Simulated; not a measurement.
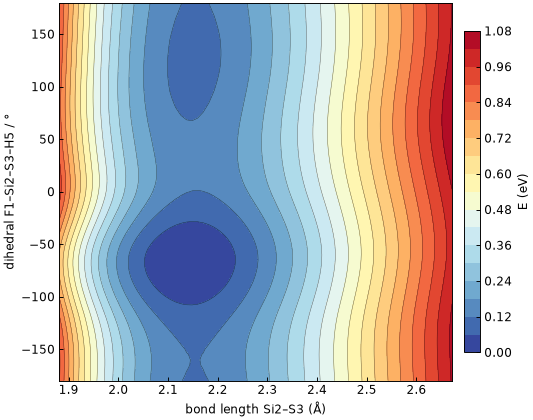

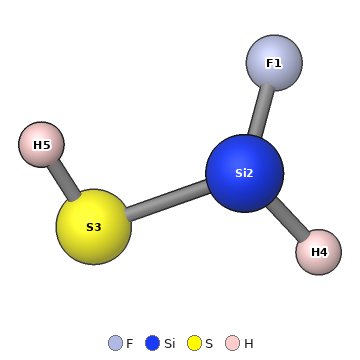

Energy landscape of FH₂SSi, SMILES F[SiH]S, spin multiplicity 2. The first coordinate is: bond length Si2–S3; the second: dihedral F1–Si2–S3–H5. Nothing is relaxed (all other coordinates rigid). Grid: 13 × 12 points. Points are written as (first, second). Energies are in eV, from the relaxed molecule at the same level. All numbers below come from UKS B3LYP-D4/def2-TZVP.

The picture shows filled contours. Between grid points the surface is interpolated. The second picture is the structure at the lowest point.

**What does the map say about the system?**

The lowest grid point is at (2.145 Å, −60°), 0.0024 eV from the relaxed molecule at the same level. The highest grid point, (2.672 Å, 60°), lies 1.07 eV above the lowest. On the interpolated surface the easiest way out of the lowest well to its copy in the next cell or period passes a barrier of about 0.13 eV. Round the minimum the two coordinates are nearly uncoupled.

Grid values (eV):

```
dihedral F1–Si2–S3–H5 ↓, bond length Si2–S3 →  1.881  1.947  2.013  2.079  2.145  2.211  2.277  2.343  2.408  2.474  2.540  2.606  2.672
                                          150   0.89   0.51   0.27   0.15   0.10   0.13   0.19   0.29   0.42   0.56   0.71   0.87   1.03
                                          120   0.88   0.50   0.26   0.14   0.10   0.12   0.19   0.30   0.43   0.57   0.72   0.88   1.04
                                           90   0.86   0.49   0.26   0.14   0.11   0.14   0.21   0.31   0.44   0.59   0.74   0.90   1.06
                                           60   0.87   0.50   0.28   0.16   0.12   0.15   0.22   0.33   0.45   0.60   0.75   0.91   1.07
                                           30   0.90   0.53   0.30   0.17   0.13   0.16   0.22   0.32   0.45   0.59   0.74   0.89   1.05
                                            0   0.93   0.54   0.30   0.17   0.12   0.14   0.20   0.30   0.42   0.56   0.71   0.86   1.02
                                          −30   0.83   0.45   0.22   0.10   0.06   0.08   0.15   0.25   0.38   0.52   0.67   0.83   0.99
                                          −60   0.72   0.36   0.14   0.03   0.00   0.04   0.11   0.23   0.36   0.51   0.66   0.82   0.99
                                          −90   0.75   0.38   0.16   0.05   0.02   0.06   0.13   0.24   0.38   0.52   0.68   0.84   1.01
                                         −120   0.85   0.47   0.24   0.12   0.08   0.11   0.18   0.29   0.41   0.56   0.71   0.87   1.03
                                         −150   0.91   0.52   0.29   0.16   0.12   0.14   0.20   0.31   0.43   0.57   0.72   0.87   1.03
                                         −180   0.91   0.52   0.29   0.16   0.12   0.14   0.20   0.30   0.42   0.56   0.71   0.87   1.03
```

The input of one point:

```yaml
crystal:
  periodic: [false, false, false]
  atoms:
    - { symbol: F, position_ang: [-1.247416, -0.522167, 1.135474] }
    - { symbol: Si, position_ang: [-0.641127, -0.170492, -0.314975] }
    - { symbol: S, position_ang: [1.408038, 0.454665, -0.209499] }
    - { symbol: H, position_ang: [-0.617652, -1.428647, -1.107908] }
    - { symbol: H, position_ang: [1.180227, 1.515456, 0.585476] }
magnetization:
  spin_polarized: true
  initial_magnetization: 1
basis:
  gaussian: { orbitals: def2-TZVP }
hamiltonian:
  xc: { name: B3LYP }
  dispersion: d4
output:
  forces: true
```

Time for the 156 points that were run: 13 min on 1 thread of Intel(R) Xeon(R) Platinum 8488C (Sapphire Rapids) (shared host).
